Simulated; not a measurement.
Single-point calculation, with input and output: Fe2Co3

System: Fe2Co3 (5 atoms in the cell).
Method: DFT, PBE, plane waves, PAW, spin-polarised.

The structure was made by a generator, so it may or may not be a known phase. Figures and captions count atoms from 1; the log counts them from 0 in places.

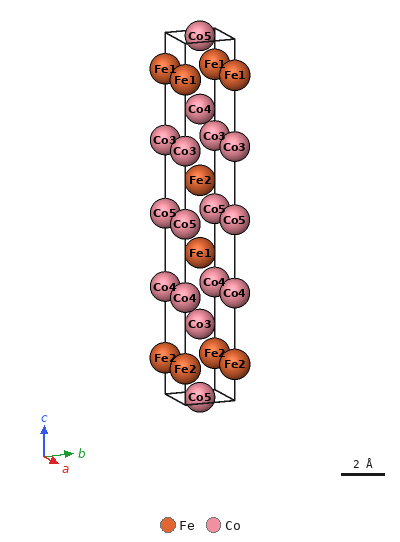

Fig. 1: The structure (spheres-only view of the cell 2 times as large as that of the calculation, set on its symmetry axes, seen slightly off an axis; atoms are numbered from 1 in the order of the input). An atom can appear more than once, as a periodic image.

Input file:
```yaml
crystal:
  lattice:
    - [-1.2665539, 1.2665539, 8.8005816]
    - [1.2665539, -1.2665539, 8.8005816]
    - [1.2665539, 1.2665539, -8.8005816]
  atoms:
    - { symbol: Fe, position: [0.899771, 0.899771, 0.0], spin: 2.86 }
    - { symbol: Fe, position: [0.100229, 0.100229, 0.0], spin: 2.86 }
    - { symbol: Co, position: [0.702629, 0.702629, 0.0], spin: 1.9 }
    - { symbol: Co, position: [0.297371, 0.297371, 0.0], spin: 1.9 }
    - { symbol: Co, position: [0.5, 0.5, 0.0], spin: 1.78 }
basis:
  ecutwfc: 420
  precision: f64
kpoints:
  mp_grid: { grid: [20, 20, 20] }
hamiltonian:
  xc: pbe
scf:
  occupations: { method: gaussian, width: 0.1 }
  eigensolver: { kind: davidson }
output:
  forces: true
  eigenvalues: true
  stress: true
magnetization:
  spin_polarized: true
```

Hardware: 4 threads of Intel Xeon (Granite Rapids), 192 GiB of memory available, shared host.

Run as:
```bash
dft run input.yaml --threads 4 --pin off --max-ram 8192MiB --backend cpu --events-out ev --progress --plain --runs-dir out
```

Output:
```
basis.fft_grid_basis auto: the FFT boxes are laid along the combinations [[1, 0, 1], [0, 1, 1], [0, 0, 1]] of the cell's own vectors, 2.533, 2.533 and 8.981 Å long. The dense box has 18×18×64 points. Along the cell's own vectors, as sized, it would have 64×64×64, 12.64 times as many. Of the 16 symmetry operations that the crystal satisfies within crystal.symmetry.tolerance (time reversal apart; of a slab, those that keep its plane) the dense box along the cell's own vectors carries 16, and the one as laid loses 12 of those. basis.fft_grid_basis: typed keeps the cell's own vectors: state it where this run's energies or levels are differenced outside the engine with another run's, or held beside a run that keeps those vectors.
Engine: dft, x86_64-unknown-linux-gnu
Pseudopotentials: kind: paw
Pseudopotential: Fe, paw, valence charge 16, recommended cutoff 420 eV (normal), Fe.paw
Pseudopotential: Co, paw, valence charge 17, recommended cutoff 420 eV (normal), Co.paw
Functional definition: PBE
  parameter kappa = 0.804
  parameter beta = 0.06672455060314922
  exchange = pbe_x(kappa = kappa, mu = beta*pi^2/3)
  correlation = pbe_c(beta = beta)
Crystal: 5 atoms, lattice volume = 56.470 Å³
Basis set: ecut = 420 eV, 1069 PW (Γ), FFT grids on a1+a3, a2+a3, a3, exchange–correlation on 36×36×128 points (8 copies of the dense FFT grid, shifted against one another)
Bands: 57, of which v1, the nominal top of the filled ones, is band 42 counted from 1 (41 counted from 0)
Symmetry: 16 space group operations
Space group: I4/mmm (ITA 139), of the structure as read, at distance tolerance 3.8e-5 Å
Magnetic group: BNS 139.531 (UNI 1191), of the structure as read, at distance tolerance 3.8e-5 Å
k-points: 641 of 8000
Non-local potential: Fe, projectors of the file, l = 0: 3, l = 1: 2, l = 2: 3, l = 3: 1
Non-local potential: Co, projectors of the file, l = 0: 3, l = 1: 2, l = 2: 3, l = 3: 1
PAW form: soft (Blöchl's): semilocal exchange-correlation on the pseudo side does not see the compensation charge
PAW one-centre angular grid: Fe, 590 points (default); XC on 64 Gauss nodes
PAW one-centre angular grid: Co, 590 points (default); XC on 64 Gauss nodes
Initial density: superposition of atomic densities (chi_scale 0.1, normalization cell)
Starting moments: Σ|m| = 11.3 μB on 5 of 5 sites
Initial wavefunctions: pseudopotential atomic-orbital guess
Functional: x = pbe(κ = 0.804, μ = 0.2195149727645171), c = pbe(β = 0.06672455060314922)
iter 1 solved again at ethr=7.12e-3 eV; its pass at ethr=1.00e-1 eV (dr2=5.91e0 eV) is discarded
SCF iter   1: F=—  HF=-24338.198631 eV  |F-HF|=—  |Δ(HF+E_count)|=         —  Δρ=7.28e-2 (↑6.72e-2 ↓7.28e-2)  dr2=5.68e0  dr2_m=4.41e-1  M=9.593 μB ∫|m|=9.853 μB  β_m=0.30  ethr=7.12e-3  ⟨swp⟩=2.6  Hψ=353676  notcnv=0
Mixer restart at iter 1: flushing history
preconditioner: auto → Kerker (q_TF=auto, 2.909 Å⁻¹)  [metal: Δε(μ)=0.001 eV  Ē_g=8.396 eV  σ=0.100 eV  W_gap=0.00  n_scr=24 (ndim 8)  ℏωp=32.4 eV  f_vac=0.000  D(μ)=6.97/eV (n_scr^D=96)]
spin=Collinear: Kerker preconditioning applied to the charge; magnetization (m = ρ↑ − ρ↓) channel mixes plain (no charge-response kernel on spin).
SCF iter   2: F=—  HF=-24336.392632 eV  |F-HF|=—  |Δ(HF+E_count)|=    1.81e0  Δρ=4.09e-2 (↑1.33e-2 ↓4.09e-2)  dr2=5.75e-1  dr2_m=3.10e-1  M=10.271 μB ∫|m|=10.619 μB  β_m=0.35  ethr=6.84e-3  ⟨swp⟩=2.2  Hψ=146476  notcnv=0  defer=2
SCF iter   3: F=—  HF=-24337.563830 eV  |F-HF|=—  |Δ(HF+E_count)|=    1.17e0  Δρ=2.19e-2 (↑2.19e-2 ↓1.69e-2)  dr2=7.88e-2  dr2_m=1.60e-1  M=10.261 μB ∫|m|=10.719 μB  β_m=0.56  ethr=6.93e-4  ⟨swp⟩=3.2  Hψ=159977  notcnv=0  defer=169
SCF iter   4: F=—  HF=-24338.783859 eV  |F-HF|=—  |Δ(HF+E_count)|=    1.22e0  Δρ=2.05e-2 (↑2.05e-2 ↓1.10e-2)  dr2=2.00e-1  dr2_m=6.14e-2  M=10.134 μB ∫|m|=10.698 μB  β_m=0.78  ethr=9.49e-5  ⟨swp⟩=3.2  Hψ=174337  notcnv=0  defer=155
SCF iter   5: F=—  HF=-24339.251025 eV  |F-HF|=—  |Δ(HF+E_count)|=   4.67e-1  Δρ=1.21e-2 (↑1.21e-2 ↓7.61e-3)  dr2=7.26e-2  dr2_m=2.53e-2  M=10.027 μB ∫|m|=10.673 μB  β_m=0.58  ethr=9.49e-5  ⟨swp⟩=4.0  Hψ=205482  notcnv=0  defer=78
SCF iter   6: F=—  HF=-24339.262593 eV  |F-HF|=—  |Δ(HF+E_count)|=   1.16e-2  Δρ=6.08e-3 (↑6.08e-3 ↓4.02e-3)  dr2=8.74e-3  dr2_m=1.10e-2  M=10.002 μB ∫|m|=10.658 μB  β_m=0.79  ethr=8.74e-5  ⟨swp⟩=3.0  Hψ=159218  notcnv=0  defer=20
SCF iter   7: F=—  HF=-24339.274901 eV  |F-HF|=—  |Δ(HF+E_count)|=   1.23e-2  Δρ=2.09e-3 (↑1.88e-3 ↓2.09e-3)  dr2=5.88e-3  dr2_m=3.53e-4  M=9.988 μB ∫|m|=10.675 μB  β_m=0.72  ethr=1.05e-5  ⟨swp⟩=2.7  Hψ=138930  notcnv=0  defer=13
SCF iter   8: F=—  HF=-24339.273482 eV  |F-HF|=—  |Δ(HF+E_count)|=   1.42e-3  Δρ=8.04e-4 (↑7.13e-4 ↓8.04e-4)  dr2=6.82e-4  dr2_m=8.43e-5  M=9.989 μB ∫|m|=10.672 μB  β_m=0.75  ethr=7.09e-6  ⟨swp⟩=3.0  Hψ=150849  notcnv=0  defer=10
SCF iter   9: F=—  HF=-24339.273606 eV  |F-HF|=—  |Δ(HF+E_count)|=   1.24e-4  Δρ=4.83e-4 (↑4.15e-4 ↓4.83e-4)  dr2=2.49e-4  dr2_m=2.06e-5  M=9.987 μB ∫|m|=10.671 μB  β_m=0.71  ethr=8.21e-7  ⟨swp⟩=3.0  Hψ=157801  notcnv=0  defer=6
SCF iter  10: F=—  HF=-24339.273606 eV  |F-HF|=—  |Δ(HF+E_count)|=   9.75e-8  Δρ=3.76e-4 (↑2.55e-4 ↓3.76e-4)  dr2=1.49e-4  dr2_m=5.48e-6  M=9.986 μB ∫|m|=10.672 μB  β_m=0.81  ethr=3.01e-7  ⟨swp⟩=3.0  Hψ=147066  notcnv=0  defer=5
SCF iter  11: F=—  HF=-24339.273641 eV  |F-HF|=—  |Δ(HF+E_count)|=   3.52e-5  Δρ=1.63e-4 (↑9.10e-5 ↓1.63e-4)  dr2=2.76e-5  dr2_m=1.06e-6  M=9.985 μB ∫|m|=10.672 μB  β_m=0.91  ethr=1.79e-7  ⟨swp⟩=3.0  Hψ=135125  notcnv=0  defer=5
iter 12 solved again at ethr=2.54e-9 eV; its pass at ethr=3.32e-8 eV (dr2=2.11e-6 eV) is discarded
SCF iter  12: F=—  HF=-24339.273643 eV  |F-HF|=—  |Δ(HF+E_count)|=   2.19e-6  Δρ=5.14e-5 (↑3.38e-5 ↓5.14e-5)  dr2=2.13e-6  dr2_m=2.76e-7  M=9.984 μB ∫|m|=10.672 μB  β_m=0.95  ethr=2.54e-9  ⟨swp⟩=3.3  Hψ=277729  notcnv=0  defer=3
SCF iter  13: F=—  HF=-24339.273643 eV  |F-HF|=—  |Δ(HF+E_count)|=   1.67e-7  Δρ=3.74e-5 (↑1.55e-5 ↓3.74e-5)  dr2=1.91e-6  dr2_m=6.66e-8  M=9.984 μB ∫|m|=10.672 μB  β_m=0.98  ethr=2.54e-9  ⟨swp⟩=2.2  Hψ=127288  notcnv=0  defer=3
SCF iter  14: F=—  HF=-24339.273643 eV  |F-HF|=—  |Δ(HF+E_count)|=   6.99e-8  Δρ=9.58e-6 (↑9.58e-6 ↓7.14e-6)  dr2=1.52e-7  dr2_m=2.41e-9  M=9.984 μB ∫|m|=10.672 μB  β_m=0.76  ethr=2.30e-9  ⟨swp⟩=2.0  Hψ=127043  notcnv=0  defer=3
SCF iter  15: F=—  HF=-24339.273643 eV  |F-HF|=—  |Δ(HF+E_count)|=   2.13e-8  Δρ=3.87e-6 (↑2.17e-6 ↓3.87e-6)  dr2=8.01e-9  dr2_m=2.51e-9  M=9.984 μB ∫|m|=10.672 μB  β_m=0.88  ethr=1.83e-10  ⟨swp⟩=3.0  Hψ=137649  notcnv=0  defer=3
SCF iter  16: F=-24339.273643 eV  HF=-24339.273643 eV  |F-HF|=1.55e-8  |Δ(HF+E_count)|=   3.83e-9  Δρ=3.94e-6 (↑2.38e-6 ↓3.94e-6)  dr2=1.54e-8  dr2_m=6.05e-10  M=9.984 μB ∫|m|=10.672 μB  ethr=9.65e-12  ⟨swp⟩=3.2  Hψ=156995  notcnv=0  defer=3
SCF 1 converged in 16 iterations: F = -24339.273643 eV  dr2 = 1.54e-8
  Residual-converged pass: ⟨swp⟩=2.0  Hψ=98076  notcnv=0  max |occ|·‖R‖ = 6.7e-6 eV (tolerance 6.7e-6 eV)  dr2=1.54e-8  dr2_m=6.01e-10  dr2_onsite=4.56e-9  max |Δocc| = 9.3e-9
  greatest PAW one-centre occupation: 1.002 electrons in one spin orbital (limit 2), on the Fe atom at site 1 (counted from 0), in its partial waves of l = 1
```

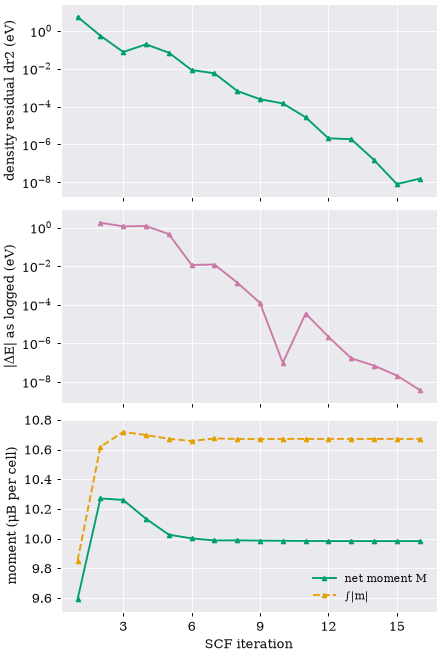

Fig. 2: Convergence of the self-consistent field: density residual dr2, size of the energy change and magnetic moment against the SCF iteration. The residual comes down, with one marked jump up, by a factor of about 2.5, at step 4. The net moment goes from 9.6 to 10.0 μB per cell.

```
the search or the solves at the SCF's close seem to have found levels that the self-consistency loop had missed (the run counts 4). By its estimate they hold under 1e-12 electrons; where the run keeps them, the occupations were computed again with them
SCF converged after 16 iterations
Magnetization: 9.9844 μB (46.4922 up, 36.5078 down)
Absolute magnetization: 10.6738 μB (∫|ρ↑−ρ↓|, with the PAW one-centre terms)
Spin contamination: 0.1773 ħ² per cell (⟨S²⟩ above its minimum at these occupations)
Per-site moments (μB) at R_I (Å): [(2.6025858047933657, 1.0370525777965343), (2.6025858047933648, 1.0370525777965338), (1.7273313899135563, 1.0094967534878838), (1.7273313899135574, 1.0094967534878838), (1.6143847608636062, 1.0370525777965338)]
Free energy (F): -24339.273643 eV
Harris-Foulkes:  -24339.273643 eV  (|F-HF|=1.55e-8)
Internal energy: -24339.250294 eV  (E = F + TS)
E sigma→0 (E₀):  -24339.261968 eV
Entropy (-TS):   -0.023349 eV (-4.670 meV/atom)
Fermi energy:    18.226054 eV
--- Per-component energies (eV) ---
  E_band       = -1189.394395
  E_kinetic    = 2058.638155
  E_local      = -12835.679632  (includes V_loc(G=0)·N_el)
  E_nonlocal   = 1802.863852
  E_hartree    = 5384.264051
  E_xc         = -711.654202
  E_vxc        = -917.611795  (∫ρ·V_xc dr)
  E_paw        = -7279.986802  (= ΣΔE_a)
  E_vpaw       = -2066.121920  (= ΣTr[D̂ρ^β])
  E_aug_tail   = 0.001797  (compensation charges beyond the density's cutoff)
  E_ewald      = -12757.697514
  E_smearing   = -0.023349  (= −TS)
  E_closure    = 0.000000  (closes the sum)
  Σ components = -24339.273643   (vs F -24339.273643, Δ=0.00e0)
--- Forces (eV/Å), atoms counted from 1 ---
  atom   1  Fe    -0.00000000    -0.00000000     0.00157117
  atom   2  Fe     0.00000000     0.00000000    -0.00157117
  atom   3  Co     0.00000000     0.00000000     0.00195860
  atom   4  Co     0.00000000     0.00000000    -0.00195860
  atom   5  Co    -0.00000000     0.00000000     0.00000000
  max |Σ_I F_I| component: 1.30e-18 eV/Å
--- Stress (GPa, compression-positive) ---
        0.005379       0.000000      -0.000000
        0.000000       0.005379      -0.000000
        0.000000       0.000000      -0.004469
  P = ⅓ Tr σ = 0.0021 GPa (0.021 kbar)
--- Band table (eV; the first three rows and the last of 1282) ---
  k-point 0 ↑: bands = ["-77.8802", "-77.8359", "-77.5793", "-70.0700", "-70.0699", "-41.1936", "-41.0786", "-41.0786", "-41.0316", "-41.0018", "-41.0018", "-40.7980", "-40.7856", "-40.7856", "-36.1548", "-36.1490", "-35.9775", "-35.9775", "-35.9770", "-35.9770", "9.4222", "11.3257", "11.4522", "13.1057", "13.2050", "13.8141", "13.9728", "14.9382", "15.0813", "15.6418", "15.6418", "15.7667", "16.1057", "16.2513", "16.2727", "16.2727", "16.3492", "16.3492", "16.5744", "16.7408", "16.9288", "17.0048", "17.3886", "17.5115", "17.5744", "17.5744", "17.7345", "17.7345", "18.8740", "19.0208", "30.7077", "30.8222", "33.1263", "33.1263", "33.3327", "33.3327", "37.4413"]
  k-point 1 ↑: bands = ["-77.8790", "-77.8358", "-77.5786", "-70.0688", "-70.0688", "-41.1924", "-41.0849", "-41.0822", "-41.0275", "-41.0059", "-41.0044", "-40.7974", "-40.7889", "-40.7887", "-36.1536", "-36.1482", "-35.9822", "-35.9820", "-35.9819", "-35.9815", "9.5507", "11.4322", "11.5610", "13.1795", "13.2809", "13.8576", "14.0180", "14.9488", "15.0839", "15.5952", "15.6759", "15.8051", "15.9670", "16.0698", "16.2738", "16.3541", "16.3943", "16.4192", "16.6032", "16.7406", "16.9832", "17.0408", "17.1513", "17.1834", "17.4631", "17.5199", "17.5750", "17.7339", "19.3630", "19.4466", "30.7548", "30.8598", "32.4174", "32.6288", "32.7367", "32.9239", "36.7468"]
  k-point 2 ↑: bands = ["-77.8754", "-77.8353", "-77.5766", "-70.0655", "-70.0655", "-41.1893", "-41.0985", "-41.0924", "-41.0202", "-41.0177", "-41.0118", "-40.7984", "-40.7976", "-40.7953", "-36.1503", "-36.1457", "-35.9961", "-35.9958", "-35.9951", "-35.9946", "9.9297", "11.7427", "11.8780", "13.3883", "13.4955", "13.9878", "14.1535", "14.9716", "15.0854", "15.4601", "15.7135", "15.8755", "15.8876", "15.9189", "16.2830", "16.2906", "16.3776", "16.4175", "16.5429", "16.5536", "16.5609", "16.7841", "17.1847", "17.2215", "17.3118", "17.3683", "17.5768", "17.7321", "20.2268", "20.2680", "30.8429", "30.8764", "31.0111", "31.2291", "31.9891", "32.0900", "35.1263"]
  k-point 640 ↓: bands = ["-75.7686", "-75.7217", "-75.5919", "-67.0300", "-67.0299", "-39.1422", "-39.0145", "-39.0145", "-38.9665", "-38.9316", "-38.9316", "-38.8918", "-38.8271", "-38.8271", "-33.1572", "-33.1510", "-33.0120", "-33.0120", "-33.0116", "-33.0116", "9.9331", "10.1595", "13.3736", "13.4974", "14.5255", "15.1401", "15.8001", "16.1898", "17.3543", "17.3712", "17.3712", "17.5211", "17.7346", "17.7346", "17.8380", "18.4185", "18.6273", "18.6377", "18.6377", "18.9982", "19.0016", "19.1144", "19.2275", "19.3818", "19.3818", "20.2126", "20.2126", "20.3231", "20.4317", "21.1083", "29.1719", "32.6644", "32.6644", "35.6939", "35.6939", "36.0149", "36.0731"]
```

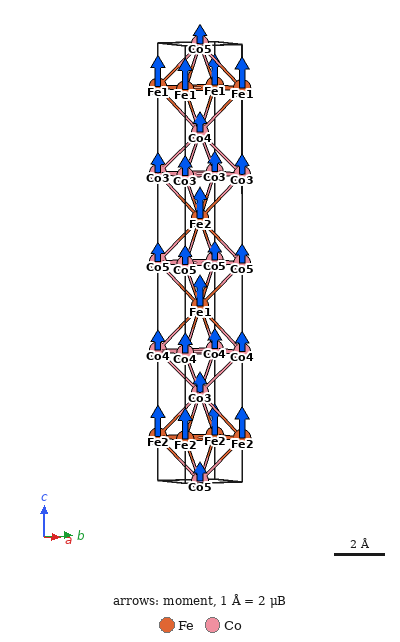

Fig. 3: Magnetic moments of the sites as blue arrows (ball-and-stick view of the cell 2 times as large as that of the calculation, set on its symmetry axes, seen at an oblique angle; atoms are numbered from 1 in the order of the input); small moments hardly show. The run is collinear, so the axis drawn is arbitrary. Site moments: Fe1, Fe2 (2.60 μB); Co3, Co4 (1.73 μB); Co5 (1.61 μB). They are counted near the atoms and needn't add up to the moment of the cell.

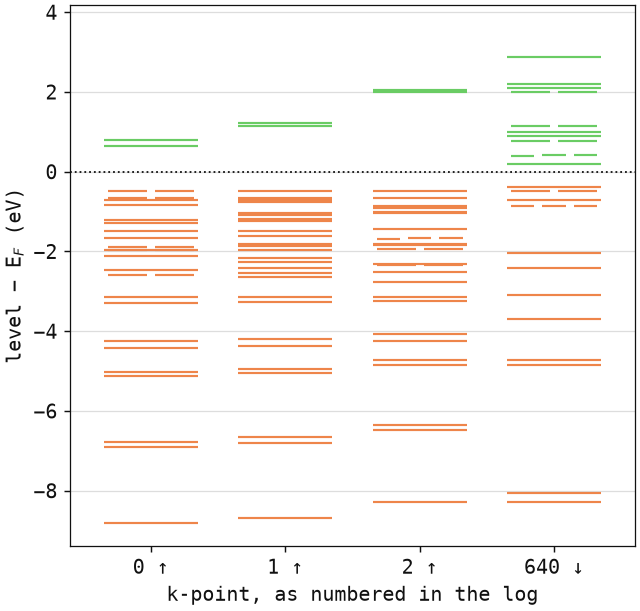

Fig. 4: Kohn–Sham levels near the Fermi level (dotted) at the few k-points that the log prints; levels within 0.02 eV of each other stand side by side. The system is metallic on the full mesh.

Summary:

```csv
quantity,value
outcome,converged
space group (tolerance 0.01 Å),I4/mmm (139)
electrons treated,83
free energy,−24339.2736 eV
Fermi energy,18.226 eV
gap on the k-point mesh,none (metallic)
net moment of the cell,9.98 μB
integrated absolute moment,10.67 μB
pressure,0.00 GPa
largest force (length of the vector),0.002 eV/Å
wall time,83 s (CPU time 5.2 min)
peak memory,2.3 GiB
```

Remarks:

Settings chosen away from the usual ones: scf.eigensolver.kind set to davidson; basis.precision set to f64.
